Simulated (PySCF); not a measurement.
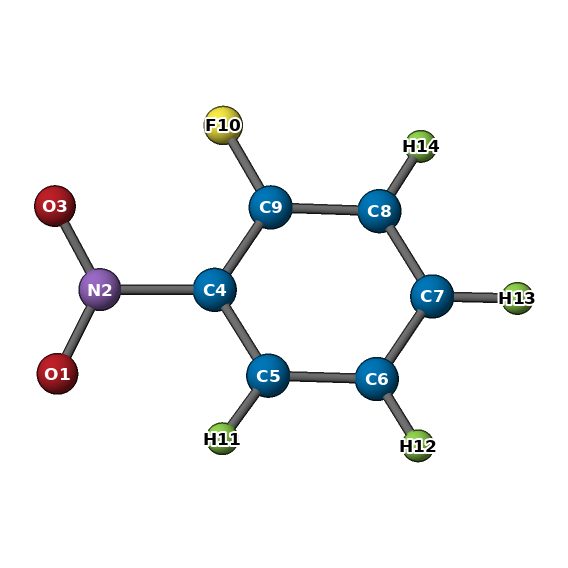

The questions are on isotropic NMR shieldings of the O atoms. Computed geometry: PBE0-D3(BJ)/def2-TZVP optimisation. No frequency run is at hand to confirm it as a minimum. Level of theory: GIAO WP04/pcSseg-2 NMR shielding, non-relativistic, IEF-PCM chloroform (PySCF 2.14.0).

List the isotropic NMR shieldings of the O atoms.

| atom | σ (ppm) |
| --- | --- |
| O1 | −310.0 |
| O3 | −335.9 |

The WP04/pcSseg-2 NMR shielding run behind this (14 atoms in its input) took 1.9 min (wall time) on 2 threads of AMD EPYC, with a peak memory of 2.8 GiB. The host was shared with other jobs, which can slow a run.
